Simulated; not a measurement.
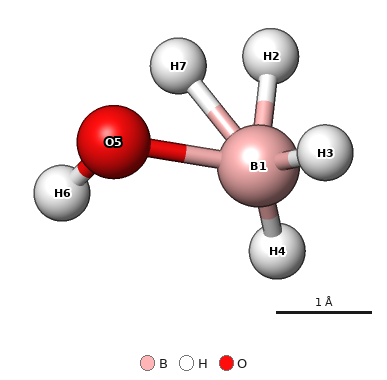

Figure 1. The starting structure (ball-and-stick view, seen at a tilt; atoms are numbered from 1 in the order of the input).

**BH5O: molecular dynamics (part 1 of 3)**

System: BH5O.
Method: RKS B3LYP-D4/def2-SVP.

It belongs to a series of runs on one base structure; here: dynamics from the highest image of the converged band. Figures and captions count atoms from 1; the log counts them from 0 in places.

Input:
```yaml
crystal:
  periodic: [false, false, false]
  atoms:
    - { symbol: B, position_ang: [0.07313, -0.258395, 0.006853] }
    - { symbol: H, position_ang: [-0.040217, 0.178306, 1.290486] }
    - { symbol: H, position_ang: [1.132723, 0.157875, -0.382984] }
    - { symbol: H, position_ang: [-0.955562, 0.055742, -0.542498] }
    - { symbol: O, position_ang: [0.146241, -1.779572, 0.422317] }
    - { symbol: H, position_ang: [-0.71669, -2.19144, 0.276485] }
    - { symbol: H, position_ang: [-0.005226, -0.850013, 1.278541] }
basis:
  gaussian: { orbitals: def2-SVP }
hamiltonian:
  xc: b3lyp
  dispersion: d4
md:
  timestep: 0.5
  n_steps: 200
  ensemble: nve
  temperature: 300.0
  initial_velocities: maxwell_boltzmann
  seed: 6625
```

Run on 1 thread of AMD EPYC (Zen 5), 32 GiB of memory available, shared host.

Run as:
```bash
dft run input.yaml --threads 1 --pin off --max-ram 2048MiB --backend cpu --events-out ev --progress --plain --runs-dir out
```

The program's output:
```
Engine: dft, x86_64-unknown-linux-gnu
Functional definition: B3LYP
  parameter a0 = 0.2
  parameter ax = 0.72
  parameter ac = 0.81
  exchange = (1 - a0 - ax)*slater_x + ax*b88_x + a0*exact_x
  correlation = (1 - ac)*vwn_rpa_c + ac*lyp_c
580 factors; integrals over basis functions are off by at most 5.7e-4 eV
mean field evaluation 1: about -2797.9604 eV, gradient 4.1e1 eV
mean field evaluation 2: about -2793.2759 eV, gradient 6.6e1 eV
mean field evaluation 4: about -2801.3178 eV, gradient 1.3e0 eV
mean field evaluation 8: about -2801.3213 eV, gradient 3.6e-3 eV
mean field -2801.32132805 eV, -102.9466600020 hartree, gradient 2.8e-5 eV, S^2 0.000000; 0 other end points of the search recorded, 0 dependent functions left out
the calculation of the forces begins
reference -2801.32152416 eV, -102.9466672089 hartree; 9, 9 occupied and 44, 44 virtual orbitals, 580 factors
md step     0: t =     0.00 fs  T =   300.0 K  F+E_penalty+E_count = -2801.41017735 eV  E_kin = 0.193890 eV  conserved = -2801.21628735 eV  (21 SCF iters)
these checks for a lower state are left out or cut short: starts, cluster_reference, orbital_swaps, neighbouring_geometries, increment
580 factors; integrals over basis functions are off by at most 5.7e-4 eV
mean field evaluation 16: about -2801.3192 eV, gradient 2.3e-2 eV
mean field -2801.31923711 eV, -102.9465831613 hartree, gradient 3.2e-5 eV, S^2 0.000000; 0 other end points of the search recorded, 0 dependent functions left out
the calculation of the forces begins
reference -2801.31943324 eV, -102.9465903691 hartree; 9, 9 occupied and 44, 44 virtual orbitals, 580 factors
md step     1: t =     0.50 fs  T =   296.5 K  F+E_penalty+E_count = -2801.40792353 eV  E_kin = 0.191646 eV  conserved = -2801.21627798 eV  (22 SCF iters, 3 dispersion substeps)
[... from here on the SCF iterations and repeated set-up lines of each step are left out, up to the last step ...]
md step     2: t =     1.00 fs  T =   286.6 K  F+E_penalty+E_count = -2801.40145116 eV  E_kin = 0.185232 eV  conserved = -2801.21621931 eV  (22 SCF iters, 3 dispersion substeps)
md step     3: t =     1.50 fs  T =   271.7 K  F+E_penalty+E_count = -2801.39174148 eV  E_kin = 0.175613 eV  conserved = -2801.21612800 eV  (22 SCF iters, 3 dispersion substeps)
md step     4: t =     2.00 fs  T =   254.2 K  F+E_penalty+E_count = -2801.38029259 eV  E_kin = 0.164267 eV  conserved = -2801.21602525 eV  (22 SCF iters, 3 dispersion substeps)
md step     5: t =     2.50 fs  T =   236.5 K  F+E_penalty+E_count = -2801.36878179 eV  E_kin = 0.152852 eV  conserved = -2801.21593024 eV  (22 SCF iters, 3 dispersion substeps)
md step     6: t =     3.00 fs  T =   221.1 K  F+E_penalty+E_count = -2801.35875925 eV  E_kin = 0.142904 eV  conserved = -2801.21585553 eV  (22 SCF iters, 3 dispersion substeps)
md step     7: t =     3.50 fs  T =   209.9 K  F+E_penalty+E_count = -2801.35144727 eV  E_kin = 0.135642 eV  conserved = -2801.21580521 eV  (22 SCF iters, 3 dispersion substeps)
md step     8: t =     4.00 fs  T =   204.1 K  F+E_penalty+E_count = -2801.34767667 eV  E_kin = 0.131901 eV  conserved = -2801.21577559 eV  (22 SCF iters, 3 dispersion substeps)
md step     9: t =     4.50 fs  T =   204.5 K  F+E_penalty+E_count = -2801.34794836 eV  E_kin = 0.132190 eV  conserved = -2801.21575849 eV  (22 SCF iters, 3 dispersion substeps)
md step    10: t =     5.00 fs  T =   211.7 K  F+E_penalty+E_count = -2801.35256835 eV  E_kin = 0.136822 eV  conserved = -2801.21574609 eV  (22 SCF iters, 3 dispersion substeps)
md step    11: t =     5.50 fs  T =   226.0 K  F+E_penalty+E_count = -2801.36177925 eV  E_kin = 0.146043 eV  conserved = -2801.21573579 eV  (22 SCF iters, 3 dispersion substeps)
md step    12: t =     6.00 fs  T =   247.7 K  F+E_penalty+E_count = -2801.37581419 eV  E_kin = 0.160082 eV  conserved = -2801.21573233 eV  (22 SCF iters, 3 dispersion substeps)
md step    13: t =     6.50 fs  T =   277.1 K  F+E_penalty+E_count = -2801.39484138 eV  E_kin = 0.179096 eV  conserved = -2801.21574572 eV  (22 SCF iters, 3 dispersion substeps)
md step    14: t =     7.00 fs  T =   314.2 K  F+E_penalty+E_count = -2801.41883277 eV  E_kin = 0.203047 eV  conserved = -2801.21578570 eV  (22 SCF iters, 3 dispersion substeps)
md step    15: t =     7.50 fs  T =   358.3 K  F+E_penalty+E_count = -2801.44744016 eV  E_kin = 0.231584 eV  conserved = -2801.21585576 eV  (22 SCF iters, 3 dispersion substeps)
md step    16: t =     8.00 fs  T =   408.5 K  F+E_penalty+E_count = -2801.47996698 eV  E_kin = 0.264018 eV  conserved = -2801.21594887 eV  (22 SCF iters, 3 dispersion substeps)
md step    17: t =     8.50 fs  T =   463.3 K  F+E_penalty+E_count = -2801.51549830 eV  E_kin = 0.299455 eV  conserved = -2801.21604339 eV  (22 SCF iters, 3 dispersion substeps)
md step    18: t =     9.00 fs  T =   521.6 K  F+E_penalty+E_count = -2801.55324245 eV  E_kin = 0.337142 eV  conserved = -2801.21610016 eV  (21 SCF iters, 3 dispersion substeps)
md step    19: t =     9.50 fs  T =   583.4 K  F+E_penalty+E_count = -2801.59312138 eV  E_kin = 0.377052 eV  conserved = -2801.21606949 eV  (22 SCF iters, 3 dispersion substeps)
md step    20: t =    10.00 fs  T =   650.6 K  F+E_penalty+E_count = -2801.63639972 eV  E_kin = 0.420468 eV  conserved = -2801.21593140 eV  (21 SCF iters, 3 dispersion substeps)
md step    21: t =    10.50 fs  T =   726.8 K  F+E_penalty+E_count = -2801.68546467 eV  E_kin = 0.469719 eV  conserved = -2801.21574554 eV  (21 SCF iters, 3 dispersion substeps)
md step    22: t =    11.00 fs  T =   815.7 K  F+E_penalty+E_count = -2801.74286207 eV  E_kin = 0.527204 eV  conserved = -2801.21565783 eV  (22 SCF iters, 3 dispersion substeps)
md step    23: t =    11.50 fs  T =   918.9 K  F+E_penalty+E_count = -2801.80973277 eV  E_kin = 0.593887 eV  conserved = -2801.21584544 eV  (22 SCF iters, 3 dispersion substeps)
md step    24: t =    12.00 fs  T =  1031.8 K  F+E_penalty+E_count = -2801.88318342 eV  E_kin = 0.666842 eV  conserved = -2801.21634158 eV  (23 SCF iters, 3 dispersion substeps)
md step    25: t =    12.50 fs  T =  1143.3 K  F+E_penalty+E_count = -2801.95587899 eV  E_kin = 0.738913 eV  conserved = -2801.21696624 eV  (23 SCF iters, 3 dispersion substeps)
md step    26: t =    13.00 fs  T =  1240.0 K  F+E_penalty+E_count = -2802.01883243 eV  E_kin = 0.801382 eV  conserved = -2801.21745031 eV  (23 SCF iters, 3 dispersion substeps)
md step    27: t =    13.50 fs  T =  1311.7 K  F+E_penalty+E_count = -2802.06539145 eV  E_kin = 0.847771 eV  conserved = -2801.21762075 eV  (22 SCF iters, 3 dispersion substeps)
md step    28: t =    14.00 fs  T =  1355.9 K  F+E_penalty+E_count = -2802.09379962 eV  E_kin = 0.876326 eV  conserved = -2801.21747373 eV  (22 SCF iters, 3 dispersion substeps)
md step    29: t =    14.50 fs  T =  1377.2 K  F+E_penalty+E_count = -2802.10722854 eV  E_kin = 0.890101 eV  conserved = -2801.21712760 eV  (22 SCF iters, 3 dispersion substeps)
md step    30: t =    15.00 fs  T =  1385.1 K  F+E_penalty+E_count = -2802.11192626 eV  E_kin = 0.895188 eV  conserved = -2801.21673784 eV  (22 SCF iters, 3 dispersion substeps)
md step    31: t =    15.50 fs  T =  1390.0 K  F+E_penalty+E_count = -2802.11475984 eV  E_kin = 0.898330 eV  conserved = -2801.21642966 eV  (22 SCF iters, 3 dispersion substeps)
md step    32: t =    16.00 fs  T =  1400.1 K  F+E_penalty+E_count = -2802.12117277 eV  E_kin = 0.904900 eV  conserved = -2801.21627291 eV  (22 SCF iters, 3 dispersion substeps)
md step    33: t =    16.50 fs  T =  1419.9 K  F+E_penalty+E_count = -2802.13397900 eV  E_kin = 0.917691 eV  conserved = -2801.21628778 eV  (21 SCF iters, 3 dispersion substeps)
md step    34: t =    17.00 fs  T =  1449.0 K  F+E_penalty+E_count = -2802.15296764 eV  E_kin = 0.936513 eV  conserved = -2801.21645484 eV  (21 SCF iters, 3 dispersion substeps)
md step    35: t =    17.50 fs  T =  1483.0 K  F+E_penalty+E_count = -2802.17519294 eV  E_kin = 0.958477 eV  conserved = -2801.21671599 eV  (21 SCF iters, 3 dispersion substeps)
md step    36: t =    18.00 fs  T =  1514.7 K  F+E_penalty+E_count = -2802.19590606 eV  E_kin = 0.978931 eV  conserved = -2801.21697518 eV  (21 SCF iters, 3 dispersion substeps)
md step    37: t =    18.50 fs  T =  1536.4 K  F+E_penalty+E_count = -2802.21009347 eV  E_kin = 0.992981 eV  conserved = -2801.21711239 eV  (21 SCF iters, 3 dispersion substeps)
md step    38: t =    19.00 fs  T =  1543.2 K  F+E_penalty+E_count = -2802.21437580 eV  E_kin = 0.997344 eV  conserved = -2801.21703137 eV  (21 SCF iters, 3 dispersion substeps)
md step    39: t =    19.50 fs  T =  1534.5 K  F+E_penalty+E_count = -2802.20851870 eV  E_kin = 0.991776 eV  conserved = -2801.21674257 eV  (21 SCF iters, 3 dispersion substeps)
md step    40: t =    20.00 fs  T =  1514.7 K  F+E_penalty+E_count = -2802.19538690 eV  E_kin = 0.978979 eV  conserved = -2801.21640805 eV  (21 SCF iters, 3 dispersion substeps)
md step    41: t =    20.50 fs  T =  1489.3 K  F+E_penalty+E_count = -2802.17876748 eV  E_kin = 0.962513 eV  conserved = -2801.21625433 eV  (21 SCF iters, 3 dispersion substeps)
md step    42: t =    21.00 fs  T =  1460.5 K  F+E_penalty+E_count = -2802.16032225 eV  E_kin = 0.943942 eV  conserved = -2801.21637988 eV  (21 SCF iters, 3 dispersion substeps)
md step    43: t =    21.50 fs  T =  1426.0 K  F+E_penalty+E_count = -2802.13829999 eV  E_kin = 0.921649 eV  conserved = -2801.21665066 eV  (21 SCF iters, 3 dispersion substeps)
md step    44: t =    22.00 fs  T =  1381.1 K  F+E_penalty+E_count = -2802.10939302 eV  E_kin = 0.892577 eV  conserved = -2801.21681625 eV  (21 SCF iters, 3 dispersion substeps)
md step    45: t =    22.50 fs  T =  1323.6 K  F+E_penalty+E_count = -2802.07216559 eV  E_kin = 0.855448 eV  conserved = -2801.21671778 eV  (21 SCF iters, 3 dispersion substeps)
md step    46: t =    23.00 fs  T =  1257.6 K  F+E_penalty+E_count = -2802.02919901 eV  E_kin = 0.812817 eV  conserved = -2801.21638227 eV  (21 SCF iters, 3 dispersion substeps)
md step    47: t =    23.50 fs  T =  1192.3 K  F+E_penalty+E_count = -2801.98658022 eV  E_kin = 0.770614 eV  conserved = -2801.21596660 eV  (21 SCF iters, 3 dispersion substeps)
md step    48: t =    24.00 fs  T =  1138.5 K  F+E_penalty+E_count = -2801.95147728 eV  E_kin = 0.735831 eV  conserved = -2801.21564611 eV  (21 SCF iters, 3 dispersion substeps)
md step    49: t =    24.50 fs  T =  1104.6 K  F+E_penalty+E_count = -2801.92941121 eV  E_kin = 0.713877 eV  conserved = -2801.21553400 eV  (22 SCF iters, 3 dispersion substeps)
md step    50: t =    25.00 fs  T =  1093.6 K  F+E_penalty+E_count = -2801.92244956 eV  E_kin = 0.706793 eV  conserved = -2801.21565662 eV  (22 SCF iters, 3 dispersion substeps)
md step    51: t =    25.50 fs  T =  1102.9 K  F+E_penalty+E_count = -2801.92874263 eV  E_kin = 0.712774 eV  conserved = -2801.21596890 eV  (22 SCF iters, 3 dispersion substeps)
md step    52: t =    26.00 fs  T =  1124.6 K  F+E_penalty+E_count = -2801.94320390 eV  E_kin = 0.726821 eV  conserved = -2801.21638300 eV  (22 SCF iters, 3 dispersion substeps)
md step    53: t =    26.50 fs  T =  1148.3 K  F+E_penalty+E_count = -2801.95891181 eV  E_kin = 0.742124 eV  conserved = -2801.21678822 eV  (22 SCF iters, 3 dispersion substeps)
md step    54: t =    27.00 fs  T =  1163.3 K  F+E_penalty+E_count = -2801.96891251 eV  E_kin = 0.751852 eV  conserved = -2801.21706012 eV  (22 SCF iters, 3 dispersion substeps)
md step    55: t =    27.50 fs  T =  1162.2 K  F+E_penalty+E_count = -2801.96823442 eV  E_kin = 0.751154 eV  conserved = -2801.21708060 eV  (22 SCF iters, 3 dispersion substeps)
md step    56: t =    28.00 fs  T =  1143.3 K  F+E_penalty+E_count = -2801.95573618 eV  E_kin = 0.738937 eV  conserved = -2801.21679878 eV  (22 SCF iters, 3 dispersion substeps)
md step    57: t =    28.50 fs  T =  1111.8 K  F+E_penalty+E_count = -2801.93487374 eV  E_kin = 0.718564 eV  conserved = -2801.21630932 eV  (22 SCF iters, 3 dispersion substeps)
md step    58: t =    29.00 fs  T =  1077.6 K  F+E_penalty+E_count = -2801.91229083 eV  E_kin = 0.696431 eV  conserved = -2801.21586029 eV  (22 SCF iters, 3 dispersion substeps)
md step    59: t =    29.50 fs  T =  1049.9 K  F+E_penalty+E_count = -2801.89423599 eV  E_kin = 0.678528 eV  conserved = -2801.21570819 eV  (21 SCF iters, 3 dispersion substeps)
md step    60: t =    30.00 fs  T =  1032.0 K  F+E_penalty+E_count = -2801.88291667 eV  E_kin = 0.667005 eV  conserved = -2801.21591176 eV  (21 SCF iters, 3 dispersion substeps)
md step    61: t =    30.50 fs  T =  1020.2 K  F+E_penalty+E_count = -2801.87565184 eV  E_kin = 0.659366 eV  conserved = -2801.21628571 eV  (21 SCF iters, 3 dispersion substeps)
md step    62: t =    31.00 fs  T =  1007.1 K  F+E_penalty+E_count = -2801.86745414 eV  E_kin = 0.650881 eV  conserved = -2801.21657335 eV  (21 SCF iters, 3 dispersion substeps)
md step    63: t =    31.50 fs  T =   987.2 K  F+E_penalty+E_count = -2801.85466753 eV  E_kin = 0.638025 eV  conserved = -2801.21664221 eV  (21 SCF iters, 3 dispersion substeps)
md step    64: t =    32.00 fs  T =   959.9 K  F+E_penalty+E_count = -2801.83689308 eV  E_kin = 0.620367 eV  conserved = -2801.21652631 eV  (22 SCF iters, 3 dispersion substeps)
md step    65: t =    32.50 fs  T =   928.6 K  F+E_penalty+E_count = -2801.81650216 eV  E_kin = 0.600161 eV  conserved = -2801.21634144 eV  (22 SCF iters, 3 dispersion substeps)
md step    66: t =    33.00 fs  T =   898.5 K  F+E_penalty+E_count = -2801.79688820 eV  E_kin = 0.580699 eV  conserved = -2801.21618938 eV  (22 SCF iters, 3 dispersion substeps)
md step    67: t =    33.50 fs  T =   873.8 K  F+E_penalty+E_count = -2801.78086913 eV  E_kin = 0.564753 eV  conserved = -2801.21611572 eV  (22 SCF iters, 3 dispersion substeps)
md step    68: t =    34.00 fs  T =   856.9 K  F+E_penalty+E_count = -2801.76990910 eV  E_kin = 0.553789 eV  conserved = -2801.21611993 eV  (22 SCF iters, 3 dispersion substeps)
md step    69: t =    34.50 fs  T =   847.7 K  F+E_penalty+E_count = -2801.76406643 eV  E_kin = 0.547885 eV  conserved = -2801.21618099 eV  (22 SCF iters, 3 dispersion substeps)
md step    70: t =    35.00 fs  T =   844.9 K  F+E_penalty+E_count = -2801.76230323 eV  E_kin = 0.546032 eV  conserved = -2801.21627147 eV  (22 SCF iters, 3 dispersion substeps)
md step    71: t =    35.50 fs  T =   845.7 K  F+E_penalty+E_count = -2801.76294262 eV  E_kin = 0.546590 eV  conserved = -2801.21635236 eV  (22 SCF iters, 3 dispersion substeps)
md step    72: t =    36.00 fs  T =   847.8 K  F+E_penalty+E_count = -2801.76432195 eV  E_kin = 0.547956 eV  conserved = -2801.21636575 eV  (21 SCF iters, 3 dispersion substeps)
md step    73: t =    36.50 fs  T =   850.2 K  F+E_penalty+E_count = -2801.76571262 eV  E_kin = 0.549461 eV  conserved = -2801.21625206 eV  (21 SCF iters, 3 dispersion substeps)
md step    74: t =    37.00 fs  T =   854.4 K  F+E_penalty+E_count = -2801.76821215 eV  E_kin = 0.552205 eV  conserved = -2801.21600756 eV  (21 SCF iters, 3 dispersion substeps)
md step    75: t =    37.50 fs  T =   865.0 K  F+E_penalty+E_count = -2801.77478994 eV  E_kin = 0.559050 eV  conserved = -2801.21574031 eV  (21 SCF iters, 3 dispersion substeps)
md step    76: t =    38.00 fs  T =   886.7 K  F+E_penalty+E_count = -2801.78873293 eV  E_kin = 0.573088 eV  conserved = -2801.21564519 eV  (21 SCF iters, 3 dispersion substeps)
md step    77: t =    38.50 fs  T =   920.8 K  F+E_penalty+E_count = -2801.81094057 eV  E_kin = 0.595082 eV  conserved = -2801.21585896 eV  (21 SCF iters, 3 dispersion substeps)
md step    78: t =    39.00 fs  T =   962.1 K  F+E_penalty+E_count = -2801.83810895 eV  E_kin = 0.621791 eV  conserved = -2801.21631748 eV  (21 SCF iters, 3 dispersion substeps)
md step    79: t =    39.50 fs  T =  1001.0 K  F+E_penalty+E_count = -2801.86372355 eV  E_kin = 0.646938 eV  conserved = -2801.21678568 eV  (21 SCF iters, 3 dispersion substeps)
md step    80: t =    40.00 fs  T =  1028.0 K  F+E_penalty+E_count = -2801.88140784 eV  E_kin = 0.664367 eV  conserved = -2801.21704046 eV  (21 SCF iters, 3 dispersion substeps)
md step    81: t =    40.50 fs  T =  1038.3 K  F+E_penalty+E_count = -2801.88809554 eV  E_kin = 0.671082 eV  conserved = -2801.21701379 eV  (21 SCF iters, 3 dispersion substeps)
md step    82: t =    41.00 fs  T =  1033.9 K  F+E_penalty+E_count = -2801.88498717 eV  E_kin = 0.668199 eV  conserved = -2801.21678773 eV  (21 SCF iters, 3 dispersion substeps)
md step    83: t =    41.50 fs  T =  1020.9 K  F+E_penalty+E_count = -2801.87630091 eV  E_kin = 0.659802 eV  conserved = -2801.21649926 eV  (21 SCF iters, 3 dispersion substeps)
md step    84: t =    42.00 fs  T =  1007.1 K  F+E_penalty+E_count = -2801.86716153 eV  E_kin = 0.650904 eV  conserved = -2801.21625747 eV  (21 SCF iters, 3 dispersion substeps)
md step    85: t =    42.50 fs  T =   999.1 K  F+E_penalty+E_count = -2801.86185241 eV  E_kin = 0.645733 eV  conserved = -2801.21611967 eV  (21 SCF iters, 3 dispersion substeps)
md step    86: t =    43.00 fs  T =  1000.7 K  F+E_penalty+E_count = -2801.86284325 eV  E_kin = 0.646737 eV  conserved = -2801.21610630 eV  (21 SCF iters, 3 dispersion substeps)
md step    87: t =    43.50 fs  T =  1012.2 K  F+E_penalty+E_count = -2801.87041812 eV  E_kin = 0.654200 eV  conserved = -2801.21621858 eV  (21 SCF iters, 3 dispersion substeps)
md step    88: t =    44.00 fs  T =  1030.8 K  F+E_penalty+E_count = -2801.88265967 eV  E_kin = 0.666221 eV  conserved = -2801.21643857 eV  (21 SCF iters, 3 dispersion substeps)
```

Time and hardware: the B3LYP-D4/def2-SVP dynamics run behind this (7 atoms in its input) took 66 s of wall time on one thread of AMD EPYC 9R45 (Zen 5). The machine was shared, and the program was a development build.
